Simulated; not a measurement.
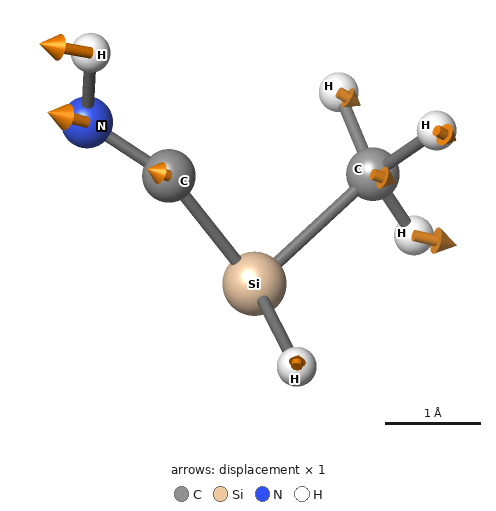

A relaxation of C$_{2}$H$_{5}$NSi. The starting structure is drawn; orange arrows show the displacements, at their true length. The two geometries are superimposed by the best rigid fit.

Style: ball-and-stick. Shown from a free direction.



Level of theory: RKS PBE-D4/def2-SVP. Settings: force threshold 0.03 eV/Å; at most 250 steps.

Q: What happened in the run?

A: After 8 accepted moves (10 points after the start) the energy has fallen by 119.5 kcal/mol. The largest force component goes from 28 to 0.011 eV/Å. The line search rejected the trial steps at points 5, 7 of the run, counted from 0. The atom that moves furthest after the best rigid fit is an H atom (0.63 Å). By element the largest moves are H 0.63 Å, N 0.51 Å, C 0.29 Å, Si 0.06 Å. Near-neighbour distances that change, for instance: N–Si 2.533 → 2.986 Å, C–Si 1.560 → 1.812 Å, C–N 1.032 → 1.223 Å, C–H 0.961 → 1.109 Å. Among the angles between lasting bonds that change: Si–C–H 94.4° → 108.9°, C–Si–C 93.2° → 107.3°, C–N–H 114.2° → 122.2°. Cost: 14 s on 2 threads of Arm Neoverse V2, with other jobs on the host.
